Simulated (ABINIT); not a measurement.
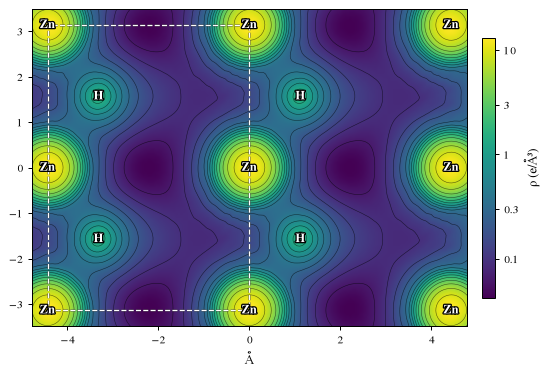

ZnH. Valence charge density (pseudo) on the (110) plane of the conventional cell.

Space group F-43m; a generated structure, not necessarily the stable one.

All numbers below come from Kohn-Sham DFT of a periodic cell, PBE, JTH PAW PBE v2.0 in ABINIT.

In a PAW calculation such maps are meaningful between the atoms, not at the nuclei.

Read the bonding off the picture.

Answer. The section cuts through Zn and H sites.
Zn–H (1.92 Å): ρ at the midpoint is about 0.42 e/Å³.
Between the atoms the lowest density in this plane is 0.04 e/Å³.

The ABINIT run behind this (2 atoms in its input) needed 23 s of wall time on one thread of Arm Neoverse V2. Launch command: `abinit run.abi > log 2>&1`. The host was shared with other jobs, which can slow a run.
